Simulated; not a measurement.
A series of calculations on CH₈AsB

## 1. Relaxation

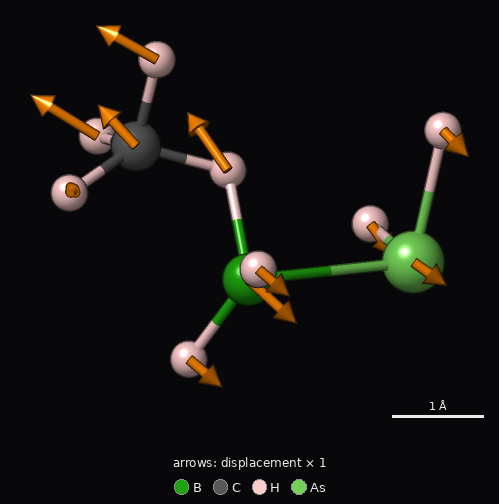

A relaxation of CH₈AsB (started from a transition state, displaced along its imaginary mode). The starting structure is drawn; orange arrows show the displacements, at their true length. The two geometries are superimposed by the best rigid fit.

Style: ball-and-stick. Shown at a tilt.

Method: RKS PBE0-D4/def2-TZVP. (force threshold 0.005 eV/Å; at most 200 steps)

**What did the optimiser do to the structure, and how much energy did it gain?**

An H atom moves most after the best rigid fit: 0.88 Å. Largest moves by element: H 0.88 Å, B 0.73 Å, C 0.63 Å, As 0.46 Å. Some distances before and after: B–H 1.374 → 2.794 Å, B–C 1.953 → 3.310 Å, As–H 2.311 → 3.463 Å, As–B 2.062 → 1.983 Å. Bonds break, among them: B–H (1.37 → 2.79 Å). Among the angles between lasting bonds that change: H–C–H 132.0° → 110.0°, H–C–H 97.4° → 109.2°, H–C–H 97.9° → 109.3°. Over 18 geometry steps the energy falls by 11.8 kcal/mol. The largest force component goes from 1.8 to 0.0022 eV/Å. The run took 37 s on 4 threads of Arm Neoverse V2, on a shared host.

## 2. Relaxation

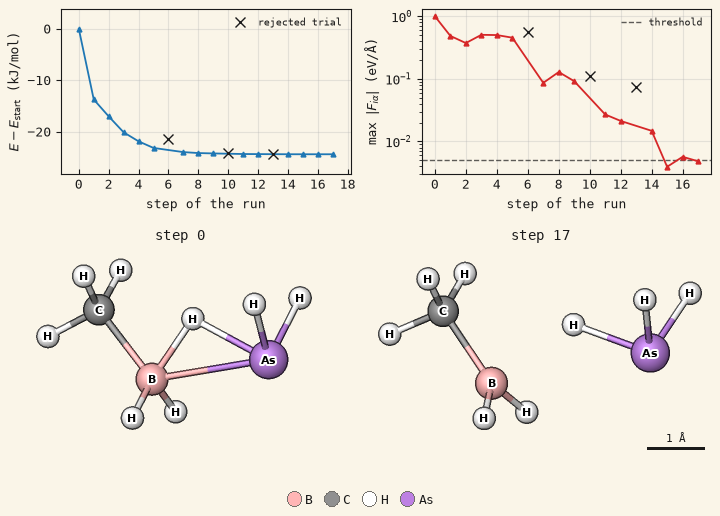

First and last geometry of a relaxation of CH₈AsB (started from a transition state, displaced along its imaginary mode), with the history of the run. The picture is a ball-and-stick view, seen at a tilt.

Level of theory: RKS PBE0-D4/def2-TZVP. Set-up: force threshold 0.005 eV/Å; at most 200 steps.

**Did the run converge, and what did it change?**

It converged. The largest moves after the best rigid fit, 0.59 Å, are those of H atoms. Largest moves by element: H 0.59 Å, As 0.43 Å, B 0.40 Å, C 0.30 Å. Among the contacts that change: As–B 2.259 → 3.089 Å, B–H 1.343 → 1.899 Å, As–H 1.604 → 1.539 Å, B–H 1.220 → 1.200 Å. Bonds break, among them: As–B (2.26 → 3.09 Å), B–H (1.34 → 1.90 Å). Bond angles that change, for instance: H–As–H 78.4° → 90.1°, C–B–H 114.8° → 120.6°, H–C–H 106.9° → 109.9°. Over 14 accepted moves (17 points after the start) the energy falls by 24.4 kJ/mol. Largest force component: 1 eV/Å at the start, 0.0048 eV/Å at the end. The line search rejected the trial steps at points 6, 10, 13 of the run, counted from 0.

## 3. Reaction

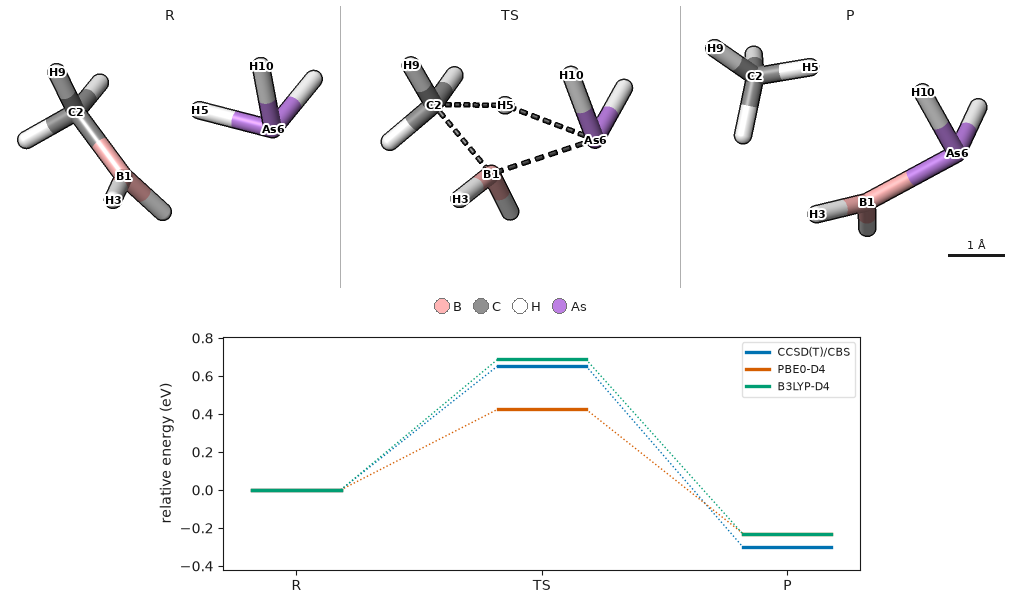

A reaction step of CH₈AsB, with its energy diagram. Style: stick. Shown at a tilt. Dashed sticks mark bonds that form or break.

Stationary points at PBE0-D4/def2-TZVP, single-point energies with CCSD(T)/CBS, PBE0-D4, B3LYP-D4 (def2-TZVPP where no basis is named). The energies are electronic, without zero-point or thermal terms, and both ends are the relaxed geometries reached downhill from the saddle, with any fragments still in contact. CCSD(T)/CBS stands for a frozen-core estimate: MP2 correlation extrapolated from def2-TZVPP and def2-QZVPP, CCSD(T) minus MP2 from the smaller set.

> Describe the step and its energetics.

Counted by bonded pieces, R holds AsH₃ + CH₅B and P holds BAsH₄ + CH₄. From R over the saddle to P, bonds form: As–B (3.09 → 2.16 → 1.98 Å), C–H (2.49 → 1.45 → 1.09 Å). Bonds break: B–C (1.56 → 1.77 → 3.31 Å), As–H (1.54 → 1.96 → 3.46 Å). The saddle has one imaginary mode, 848i cm⁻¹. The end R keeps a soft imaginary mode of 81i cm⁻¹, so it isn't quite a minimum. With CCSD(T)/CBS the barrier is 0.65 eV from R and 0.95 eV from P, and P lies 0.30 eV below R.

```csv
level,barrier from R (eV),barrier from P (eV),P less R (eV)
CCSD(T)/CBS,0.65,0.95,−0.30
PBE0-D4,0.42,0.65,−0.23
B3LYP-D4,0.69,0.92,−0.23
```

Against CCSD(T)/CBS, B3LYP-D4 comes closest on the barrier from R (+0.03 eV) and PBE0-D4 misses most (−0.23 eV).
